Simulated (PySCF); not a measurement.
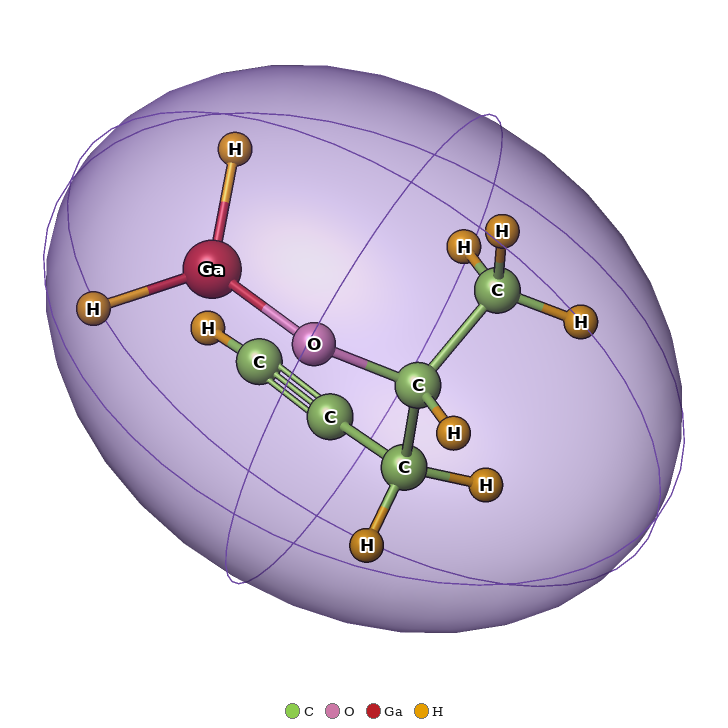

The ellipsoid shows the static dipole polarisability: its half-axes are proportional to the principal values. Computed geometry: GFN2-xTB optimisation. No frequency run is at hand to confirm it as a minimum. Method: B3LYP/def2-SVPD (PySCF 2.14.0).

**How large and how anisotropic is the polarisability?**

Principal values 78.9, 84.3, 104.3 bohr³; mean 89.1 bohr³ (13.21 Å³); anisotropy 23.1 bohr³, so the longest axis is 1.32 times the shortest.

The geometry is semi-empirical. Around Ga such bond lengths and angles can be off by a tenth of an ångström or more and by several degrees, and values that hang on the shape move with them.

The TDDFT B3LYP/def2-SVPD run behind this (16 atoms in its input) took 81 s of wall time on one thread of Arm Neoverse V1, with a peak memory of 1 GiB. The host was shared with other jobs.
